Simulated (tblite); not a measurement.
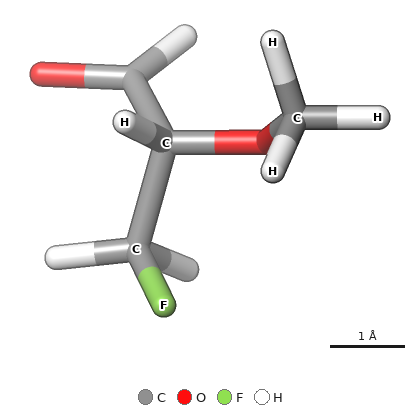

Figure 1. The structure as given in the input (stick view, seen at a tilt). Bond lengths as drawn: C–C 1.51 to 1.53 Å, C–F 1.38 Å, C–H 1.09 to 1.12 Å and C–O 1.24 to 1.39 Å.

Geometry relaxation, with input and output: C4H7FO2 (part 1 of 4)

System: C4H7FO2.
Method: GFN2-xTB geometry optimisation, gas phase (tblite 0.8.0).

Input file:
```
{"job": {"kind": "relax", "xc": "GFN2-xTB", "basis": "xTB"}, "charge": 0, "multiplicity": 1}
C      1.949000    -0.262100     0.168000
O      0.734100    -0.549300    -0.437300
C     -0.292700     0.267700    -0.077300
C     -0.989300     0.925700    -1.243200
O     -1.941500     1.678600    -1.012900
C     -1.329700    -0.606800     0.638300
F     -0.685900    -1.129000     1.738300
H      2.325700     0.766500    -0.054800
H      1.952300    -0.388100     1.278300
H      2.700900    -0.962400    -0.224500
H     -0.001300     1.042000     0.626600
H     -0.664300     0.723700    -2.265000
H     -2.245500    -0.056600     0.925300
H     -1.512300    -1.450500    -0.081900
```

The first line tells a small driver script what to run in tblite; the rest is the geometry in Å.

Launch command:
```bash
OMP_NUM_THREADS=1 python <driver script> task.json out
```

The program's output:
```
step      E/eV     max force
  0    -678.79001    3.056
  1    -678.87577    3.816
  2    -678.96383    0.564
  3    -678.98474    0.447
  4    -679.02706    0.345
  5    -679.03723    0.330
  6    -679.05023    0.249
  7    -679.05908    0.251
  8    -679.06836    0.264
  9    -679.07357    0.163
 10    -679.07660    0.129
 11    -679.07845    0.118
 12    -679.08021    0.116
 13    -679.08144    0.087
 14    -679.08218    0.073
 15    -679.08274    0.069
 16    -679.08335    0.075
 17    -679.08397    0.069
 18    -679.08460    0.073
 19    -679.08532    0.074
 20    -679.08636    0.107
 21    -679.08791    0.121
 22    -679.08990    0.110
 23    -679.09194    0.138
 24    -679.09411    0.150
 25    -679.09682    0.164
 26    -679.10015    0.185
 27    -679.10413    0.196
 28    -679.10869    0.198
 29    -679.11376    0.179
 30    -679.11871    0.184
 31    -679.12190    0.325
 32    -679.11779    0.580
 33    -679.12658    0.190
 34    -679.12832    0.157
 35    -679.13216    0.217
 36    -679.13493    0.202
 37    -679.13812    0.288
 38    -679.14214    0.216
 39    -679.14396    0.165
 40    -679.14611    0.133
 41    -679.14832    0.100
 42    -679.14969    0.109
 43    -679.15093    0.080
 44    -679.15183    0.082
 45    -679.15270    0.063
 46    -679.15322    0.059
 47    -679.15356    0.047
 48    -679.15385    0.039
 49    -679.15413    0.044
 50    -679.15445    0.070
 51    -679.15490    0.081
 52    -679.15563    0.091
 53    -679.15673    0.083
 54    -679.15804    0.084
 55    -679.15931    0.088
 56    -679.16052    0.105
 57    -679.16176    0.097
 58    -679.16275    0.072
 59    -679.16321    0.060
 60    -679.16341    0.039
 61    -679.16355    0.033
 62    -679.16373    0.033
 63    -679.16391    0.039
 64    -679.16403    0.034
 65    -679.16412    0.032
 66    -679.16423    0.027
 67    -679.16439    0.030
 68    -679.16453    0.030
 69    -679.16462    0.022
 70    -679.16468    0.021
 71    -679.16475    0.022
 72    -679.16483    0.025
 73    -679.16493    0.029
 74    -679.16505    0.032
 75    -679.16518    0.029
 76    -679.16532    0.036
 77    -679.16547    0.037
 78    -679.16559    0.031
 79    -679.16570    0.031
 80    -679.16583    0.030
 81    -679.16595    0.023
 82    -679.16606    0.023
 83    -679.16614    0.021
 84    -679.16623    0.030
 85    -679.16635    0.034
 86    -679.16653    0.033
 87    -679.16670    0.028
 88    -679.16682    0.027
 89    -679.16691    0.030
 90    -679.16700    0.020
 91    -679.16706    0.011
 92    -679.16708    0.007
```

Trajectory as extended XYZ (Å, eV, eV/Å), 57 of the 93 frames kept, from step=0 to step=92:
```
14
Properties=species:S:1:pos:R:3:forces:R:3 step=0 energy=-678.79001
C     1.9490   -0.2621    0.1680    1.5110   0.2490   0.6090
O     0.7341   -0.5493   -0.4373    1.1380  -0.7170  -0.7580
C    -0.2927    0.2677   -0.0773   -1.1270   0.5800   0.0100
C    -0.9893    0.9257   -1.2432   -2.1820   1.9020   0.9790
O    -1.9415    1.6786   -1.0129    1.7250  -1.3700  -0.8070
C    -1.3297   -0.6068    0.6383   -0.0720  -0.7210  -0.4760
F    -0.6859   -1.1290    1.7383   -0.6290   0.1090  -0.0660
H     2.3257    0.7665   -0.0548   -0.3760  -0.4340   0.0560
H     1.9523   -0.3881    1.2783   -0.2950   0.0720  -0.5750
H     2.7009   -0.9624   -0.2245   -0.3420   0.0910  -0.0140
H    -0.0013    1.0420    0.6266    0.2400   0.3910   0.1930
H    -0.6643    0.7237   -2.2650    0.2010  -0.1780  -0.0330
H    -2.2455   -0.0566    0.9253    0.4590  -0.3930   0.0400
H    -1.5123   -1.4505   -0.0819   -0.2490   0.4200   0.8420
14
Properties=species:S:1:pos:R:3:forces:R:3 step=2 energy=-678.96383
C     1.9806   -0.2572    0.1800    0.1170  -0.0330  -0.0760
O     0.7583   -0.5605   -0.4536    0.2100   0.3870  -0.1180
C    -0.3133    0.2769   -0.0770    0.3660  -0.2330  -0.0240
C    -1.0058    0.9429   -1.2321   -0.4010   0.3950  -0.0290
O    -1.9365    1.6747   -1.0249   -0.0010   0.0360  -0.3410
C    -1.3305   -0.6207    0.6286    0.0710   0.0790   0.0520
F    -0.7019   -1.1269    1.7373   -0.4260  -0.0260   0.0720
H     2.3175    0.7578   -0.0537   -0.0430   0.0600  -0.0010
H     1.9451   -0.3865    1.2663   -0.1780   0.0070  -0.0150
H     2.6950   -0.9615   -0.2253    0.1700  -0.1590  -0.0850
H     0.0045    1.0508    0.6308    0.0960   0.0810   0.0110
H    -0.6600    0.7198   -2.2620    0.1110  -0.0830   0.2980
H    -2.2343   -0.0669    0.9263    0.2270  -0.2900   0.0240
H    -1.5195   -1.4432   -0.0629   -0.3190  -0.2200   0.2320
14
Properties=species:S:1:pos:R:3:forces:R:3 step=3 energy=-678.98474
C     1.9848   -0.2573    0.1797    0.0700  -0.0340  -0.0830
O     0.7633   -0.5553   -0.4566    0.1680   0.2900  -0.1800
C    -0.3092    0.2739   -0.0773    0.2100   0.0050  -0.0080
C    -1.0088    0.9469   -1.2329   -0.3210   0.2970   0.0920
O    -1.9404    1.6783   -1.0301    0.0480  -0.0030  -0.3030
C    -1.3295   -0.6205    0.6287    0.1230  -0.0080  -0.0310
F    -0.7096   -1.1272    1.7383   -0.3340  -0.0680   0.1590
H     2.3162    0.7581   -0.0536    0.0170   0.0890   0.0040
H     1.9418   -0.3863    1.2651   -0.1470  -0.0030   0.0020
H     2.6971   -0.9639   -0.2267    0.1650  -0.1290  -0.0640
H     0.0064    1.0528    0.6313    0.0740   0.0090  -0.0370
H    -0.6580    0.7183   -2.2570    0.1140  -0.0720   0.2120
H    -2.2299   -0.0722    0.9268    0.1020  -0.1680   0.0370
H    -1.5249   -1.4460   -0.0579   -0.2890  -0.2050   0.2000
14
Properties=species:S:1:pos:R:3:forces:R:3 step=5 energy=-679.03723
C     2.0037   -0.2584    0.1751   -0.0930   0.0350  -0.0990
O     0.7871   -0.5274   -0.4829   -0.1130   0.1200  -0.2860
C    -0.2957    0.2749   -0.0780   -0.1790   0.1750   0.0240
C    -1.0229    0.9644   -1.2277    0.0860  -0.0910   0.0940
O    -1.9571    1.6952   -1.0606    0.0760  -0.0400  -0.0550
C    -1.3183   -0.6255    0.6238   -0.0130  -0.1230   0.0530
F    -0.7497   -1.1340    1.7551    0.0220  -0.1240   0.2230
H     2.3164    0.7638   -0.0522    0.2340   0.0560   0.0570
H     1.9239   -0.3863    1.2600   -0.0240  -0.0460  -0.0560
H     2.7120   -0.9761   -0.2330    0.0600   0.0640   0.0550
H     0.0171    1.0577    0.6303    0.0500  -0.0650  -0.0120
H    -0.6447    0.7096   -2.2318    0.0880  -0.0180   0.0170
H    -2.2152   -0.0928    0.9303   -0.1400   0.1730  -0.0300
H    -1.5573   -1.4654   -0.0307   -0.0540  -0.1170   0.0170
14
Properties=species:S:1:pos:R:3:forces:R:3 step=7 energy=-679.05908
C     2.0055   -0.2558    0.1640   -0.0660   0.0860  -0.0620
O     0.7907   -0.4997   -0.5177   -0.0090   0.1340  -0.0710
C    -0.2995    0.2818   -0.0761   -0.0840  -0.2180   0.0810
C    -1.0249    0.9677   -1.2208    0.0550  -0.0900  -0.0770
O    -1.9601    1.7011   -1.0809    0.0200  -0.0110   0.0490
C    -1.3159   -0.6359    0.6291   -0.1760  -0.0510   0.1720
F    -0.7700   -1.1464    1.7790    0.0220   0.0190  -0.0650
H     2.3354    0.7701   -0.0465    0.1710  -0.0910   0.0730
H     1.9118   -0.3901    1.2514   -0.0550  -0.0460  -0.1960
H     2.7239   -0.9768   -0.2320   -0.1000   0.1450   0.0490
H     0.0270    1.0563    0.6302    0.0030  -0.0160   0.0710
H    -0.6303    0.7034   -2.2159    0.0930  -0.0130  -0.0210
H    -2.2163   -0.0914    0.9288    0.0130   0.0840  -0.0710
H    -1.5779   -1.4848   -0.0147    0.1140   0.0680   0.0700
14
Properties=species:S:1:pos:R:3:forces:R:3 step=8 energy=-679.06836
C     2.0024   -0.2521    0.1564   -0.0090   0.0790  -0.0280
O     0.7898   -0.4834   -0.5364    0.0570   0.0960   0.0500
C    -0.3052    0.2804   -0.0726    0.0210  -0.2540   0.0700
C    -1.0241    0.9659   -1.2189   -0.0190  -0.0560  -0.0840
O    -1.9586    1.7016   -1.0881   -0.0050  -0.0010   0.0540
C    -1.3198   -0.6425    0.6367   -0.1080   0.0410   0.1020
F    -0.7766   -1.1523    1.7893   -0.0150   0.0670  -0.1200
H     2.3508    0.7710   -0.0416    0.0950  -0.0910   0.0530
H     1.9053   -0.3936    1.2420   -0.1000  -0.0380  -0.1790
H     2.7265   -0.9721   -0.2295   -0.1320   0.1040  -0.0140
H     0.0313    1.0542    0.6318   -0.0580  -0.0390   0.0640
H    -0.6209    0.7004   -2.2104    0.0940  -0.0120  -0.0160
H    -2.2185   -0.0859    0.9259    0.0550   0.0110  -0.0390
H    -1.5831   -1.4922   -0.0067    0.1210   0.0920   0.0880
14
Properties=species:S:1:pos:R:3:forces:R:3 step=10 energy=-679.07660
C     1.9988   -0.2457    0.1491    0.0310   0.0200   0.0090
O     0.7906   -0.4680   -0.5491    0.0450  -0.0130   0.0440
C    -0.3100    0.2720   -0.0674    0.0510  -0.0060  -0.0300
C    -1.0241    0.9608   -1.2192   -0.0310  -0.0270   0.0040
O    -1.9558    1.7004   -1.0907   -0.0010  -0.0250   0.0160
C    -1.3258   -0.6456    0.6454    0.0580   0.0700  -0.0460
F    -0.7809   -1.1544    1.7939   -0.0240   0.0560  -0.0040
H     2.3684    0.7690   -0.0353    0.0310   0.0330   0.0140
H     1.8953   -0.3983    1.2276   -0.1160  -0.0260  -0.0160
H     2.7225   -0.9640   -0.2290   -0.0570  -0.0210  -0.1040
H     0.0306    1.0488    0.6354   -0.1050  -0.0670   0.0330
H    -0.6090    0.6979   -2.2077    0.0590   0.0000   0.0200
H    -2.2200   -0.0792    0.9223    0.0170  -0.0100   0.0170
H    -1.5812   -1.4942    0.0026    0.0420   0.0160   0.0410
14
Properties=species:S:1:pos:R:3:forces:R:3 step=12 energy=-679.08021
C     1.9999   -0.2417    0.1468    0.0100  -0.0240   0.0060
O     0.7943   -0.4624   -0.5520   -0.0210  -0.0320  -0.0390
C    -0.3089    0.2680   -0.0674   -0.0090   0.1040  -0.0510
C    -1.0254    0.9568   -1.2194    0.0370   0.0050   0.0260
O    -1.9555    1.6985   -1.0909    0.0020  -0.0540  -0.0060
C    -1.3249   -0.6429    0.6462    0.0480  -0.0120  -0.0390
F    -0.7846   -1.1509    1.7956    0.0190   0.0450   0.0730
H     2.3777    0.7702   -0.0315    0.0050   0.0590   0.0130
H     1.8830   -0.4021    1.2205   -0.0470  -0.0170   0.0630
H     2.7169   -0.9621   -0.2361    0.0050  -0.0500  -0.0850
H     0.0233    1.0426    0.6397   -0.0560  -0.0140   0.0330
H    -0.6000    0.6968   -2.2050    0.0130   0.0110   0.0210
H    -2.2188   -0.0774    0.9219   -0.0040   0.0190   0.0070
H    -1.5777   -1.4938    0.0096   -0.0030  -0.0400  -0.0230
14
Properties=species:S:1:pos:R:3:forces:R:3 step=13 energy=-679.08144
C     2.0009   -0.2406    0.1459   -0.0050  -0.0310   0.0010
O     0.7957   -0.4603   -0.5544   -0.0280  -0.0060  -0.0450
C    -0.3082    0.2682   -0.0686   -0.0210   0.0690  -0.0200
C    -1.0253    0.9556   -1.2191    0.0530   0.0230   0.0120
O    -1.9557    1.6967   -1.0915   -0.0120  -0.0510  -0.0110
C    -1.3235   -0.6420    0.6458    0.0110  -0.0400  -0.0080
F    -0.7863   -1.1484    1.7980    0.0340   0.0520   0.0610
H     2.3816    0.7721   -0.0296   -0.0170   0.0200   0.0200
H     1.8765   -0.4041    1.2189   -0.0050  -0.0130   0.0460
H     2.7148   -0.9626   -0.2412    0.0100  -0.0310  -0.0510
H     0.0191    1.0398    0.6424   -0.0220   0.0180   0.0330
H    -0.5957    0.6965   -2.2029    0.0010   0.0130   0.0060
H    -2.2180   -0.0766    0.9218    0.0050   0.0190  -0.0110
H    -1.5767   -1.4948    0.0124   -0.0040  -0.0430  -0.0330
14
Properties=species:S:1:pos:R:3:forces:R:3 step=15 energy=-679.08274
C     2.0014   -0.2411    0.1451   -0.0180  -0.0220  -0.0050
O     0.7959   -0.4579   -0.5581   -0.0050   0.0400  -0.0040
C    -0.3081    0.2704   -0.0700   -0.0020  -0.0260   0.0360
C    -1.0229    0.9559   -1.2186    0.0150   0.0290  -0.0100
O    -1.9568    1.6926   -1.0925   -0.0330  -0.0220  -0.0160
C    -1.3219   -0.6427    0.6454   -0.0160  -0.0210   0.0170
F    -0.7861   -1.1428    1.8025    0.0260   0.0550   0.0020
H     2.3839    0.7739   -0.0265   -0.0410  -0.0480   0.0280
H     1.8704   -0.4067    1.2189    0.0340  -0.0170  -0.0200
H     2.7129   -0.9643   -0.2483   -0.0100   0.0090   0.0010
H     0.0140    1.0384    0.6467    0.0100   0.0310   0.0190
H    -0.5915    0.6970   -2.2009    0.0090   0.0180  -0.0160
H    -2.2165   -0.0753    0.9209    0.0190  -0.0050  -0.0300
H    -1.5754   -1.4978    0.0135    0.0140  -0.0200  -0.0020
14
Properties=species:S:1:pos:R:3:forces:R:3 step=16 energy=-679.08335
C     2.0009   -0.2423    0.1447   -0.0170  -0.0140  -0.0040
O     0.7954   -0.4562   -0.5598    0.0050   0.0440   0.0170
C    -0.3082    0.2713   -0.0698    0.0090  -0.0420   0.0400
C    -1.0210    0.9569   -1.2186   -0.0210   0.0150  -0.0130
O    -1.9582    1.6896   -1.0933   -0.0360  -0.0070  -0.0190
C    -1.3215   -0.6438    0.6455   -0.0080   0.0060   0.0120
F    -0.7847   -1.1385    1.8049    0.0140   0.0440  -0.0210
H     2.3835    0.7736   -0.0244   -0.0400  -0.0580   0.0260
H     1.8690   -0.4084    1.2188    0.0400  -0.0270  -0.0400
H     2.7118   -0.9650   -0.2517   -0.0160   0.0180   0.0180
H     0.0119    1.0387    0.6492    0.0160   0.0190   0.0060
H    -0.5896    0.6979   -2.2008    0.0170   0.0240  -0.0140
H    -2.2155   -0.0746    0.9197    0.0120  -0.0180  -0.0320
H    -1.5743   -1.4998    0.0135    0.0250  -0.0060   0.0250
14
Properties=species:S:1:pos:R:3:forces:R:3 step=18 energy=-679.08460
C     1.9990   -0.2453    0.1435   -0.0060   0.0000   0.0020
O     0.7946   -0.4503   -0.5630   -0.0010   0.0040   0.0210
C    -0.3086    0.2723   -0.0678    0.0040   0.0070  -0.0090
C    -1.0186    0.9591   -1.2187   -0.0650  -0.0210  -0.0050
O    -1.9630    1.6830   -1.0962   -0.0250   0.0080  -0.0210
C    -1.3204   -0.6454    0.6459    0.0230   0.0450  -0.0070
F    -0.7811   -1.1270    1.8093   -0.0040   0.0030  -0.0200
H     2.3811    0.7702   -0.0181   -0.0060  -0.0110   0.0120
H     1.8676   -0.4141    1.2165    0.0310  -0.0550  -0.0200
H     2.7087   -0.9656   -0.2582   -0.0060   0.0060   0.0220
H     0.0079    1.0397    0.6547    0.0200  -0.0090  -0.0240
H    -0.5840    0.7015   -2.2007    0.0230   0.0400   0.0120
H    -2.2134   -0.0739    0.9151   -0.0260  -0.0270  -0.0230
H    -1.5703   -1.5044    0.0155    0.0390   0.0090   0.0610
14
Properties=species:S:1:pos:R:3:forces:R:3 step=20 energy=-679.08636
C     1.9961   -0.2494    0.1418    0.0120   0.0060   0.0100
O     0.7936   -0.4409   -0.5675   -0.0210  -0.0620  -0.0160
C    -0.3093    0.2747   -0.0660   -0.0260   0.0770  -0.0700
C    -1.0205    0.9603   -1.2194   -0.0360  -0.0200   0.0020
O    -1.9728    1.6746   -1.1029   -0.0180  -0.0030  -0.0130
C    -1.3171   -0.6445    0.6465    0.0210   0.0320  -0.0020
F    -0.7773   -1.1107    1.8148   -0.0060  -0.0270   0.0270
H     2.3783    0.7650   -0.0080    0.0430   0.0690  -0.0020
H     1.8676   -0.4278    1.2113    0.0000  -0.0760   0.0490
H     2.7040   -0.9661   -0.2657    0.0250  -0.0240  -0.0070
H     0.0045    1.0406    0.6604    0.0210  -0.0100  -0.0530
H    -0.5735    0.7100   -2.1988    0.0050   0.0460   0.0330
H    -2.2128   -0.0753    0.9065   -0.0670  -0.0130  -0.0010
H    -1.5615   -1.5108    0.0248    0.0470   0.0050   0.0430
14
Properties=species:S:1:pos:R:3:forces:R:3 step=21 energy=-679.08791
C     1.9938   -0.2530    0.1404    0.0240   0.0080   0.0160
O     0.7923   -0.4336   -0.5718   -0.0220  -0.0880  -0.0320
C    -0.3104    0.2782   -0.0660   -0.0400   0.0800  -0.0820
C    -1.0237    0.9610   -1.2203    0.0020   0.0090  -0.0010
O    -1.9827    1.6671   -1.1095   -0.0160  -0.0190  -0.0030
C    -1.3136   -0.6424    0.6472   -0.0020   0.0060   0.0170
F    -0.7741   -1.0964    1.8202   -0.0070  -0.0290   0.0550
H     2.3766    0.7617    0.0014    0.0640   0.0930  -0.0030
H     1.8679   -0.4427    1.2075   -0.0250  -0.0760   0.0750
H     2.7004   -0.9670   -0.2724    0.0390  -0.0320  -0.0290
H     0.0023    1.0412    0.6640    0.0250   0.0070  -0.0740
H    -0.5636    0.7193   -2.1961   -0.0140   0.0450   0.0300
H    -2.2140   -0.0775    0.8983   -0.0790  -0.0050   0.0170
H    -1.5518   -1.5165    0.0349    0.0510   0.0020   0.0130
14
Properties=species:S:1:pos:R:3:forces:R:3 step=23 energy=-679.09194
C     1.9888   -0.2629    0.1386    0.0340  -0.0010   0.0230
O     0.7878   -0.4196   -0.5822    0.0140  -0.0580  -0.0040
C    -0.3147    0.2901   -0.0700   -0.0200  -0.0290  -0.0180
C    -1.0325    0.9648   -1.2238    0.0600   0.0830  -0.0090
O    -2.0115    1.6450   -1.1272   -0.0020  -0.0580   0.0160
C    -1.3051   -0.6356    0.6506   -0.0600  -0.0420   0.0590
F    -0.7651   -1.0576    1.8365   -0.0360   0.0100   0.0690
H     2.3736    0.7563    0.0271    0.0580   0.0260   0.0200
H     1.8686   -0.4882    1.2012   -0.0710  -0.0310   0.0250
H     2.6923   -0.9707   -0.2921    0.0340   0.0100  -0.0500
H    -0.0016    1.0449    0.6680    0.0330   0.0620  -0.1190
H    -0.5387    0.7484   -2.1883   -0.0480   0.0420  -0.0180
H    -2.2217   -0.0848    0.8771   -0.0460  -0.0190   0.0560
H    -1.5208   -1.5307    0.0623    0.0480   0.0050  -0.0500
14
Properties=species:S:1:pos:R:3:forces:R:3 step=25 energy=-679.09682
C     1.9868   -0.2726    0.1405   -0.0010  -0.0260  -0.0030
O     0.7837   -0.4162   -0.5869    0.0390   0.0420   0.0490
C    -0.3199    0.2992   -0.0761    0.0480  -0.1360   0.0790
C    -1.0377    0.9730   -1.2282    0.0280   0.0360   0.0060
O    -2.0389    1.6215   -1.1403    0.0220  -0.0540   0.0310
C    -1.3012   -0.6296    0.6573   -0.0310  -0.0240   0.0320
F    -0.7586   -1.0224    1.8538   -0.0850   0.0590   0.0340
H     2.3729    0.7528    0.0509   -0.0050  -0.1170   0.0570
H     1.8676   -0.5332    1.1989   -0.0660   0.0490  -0.0870
H     2.6880   -0.9729   -0.3115    0.0040   0.0760  -0.0200
H    -0.0006    1.0540    0.6583    0.0280   0.0870  -0.1070
H    -0.5225    0.7813   -2.1843   -0.0260   0.0540  -0.0850
H    -2.2347   -0.0950    0.8627    0.0350  -0.0560   0.0690
H    -1.4856   -1.5405    0.0829    0.0100   0.0080  -0.0560
14
Properties=species:S:1:pos:R:3:forces:R:3 step=26 energy=-679.10015
C     1.9863   -0.2783    0.1419   -0.0310  -0.0370  -0.0220
O     0.7824   -0.4153   -0.5885    0.0330   0.0790   0.0540
C    -0.3224    0.3015   -0.0785    0.0740  -0.1210   0.0890
C    -1.0388    0.9787   -1.2305   -0.0270  -0.0360   0.0080
O    -2.0534    1.6071   -1.1462    0.0570  -0.0500   0.0410
C    -1.3005   -0.6274    0.6624    0.0190  -0.0020  -0.0030
F    -0.7579   -1.0025    1.8654   -0.1060   0.0680   0.0080
H     2.3740    0.7493    0.0653   -0.0420  -0.1660   0.0700
H     1.8644   -0.5572    1.1965   -0.0440   0.0790  -0.1210
H     2.6868   -0.9721   -0.3230   -0.0060   0.0900   0.0060
H     0.0015    1.0620    0.6476    0.0190   0.0800  -0.0730
H    -0.5154    0.8014   -2.1844   -0.0060   0.0690  -0.0870
H    -2.2425   -0.1023    0.8578    0.0740  -0.0700   0.0570
H    -1.4653   -1.5453    0.0921   -0.0170   0.0170  -0.0270
```

Cost: the GFN2-xTB geometry optimisation behind this (14 atoms in its input) took 0.42 s on one thread of Arm Neoverse V1, with a peak memory of 0.18 GiB. The host was shared with other jobs.
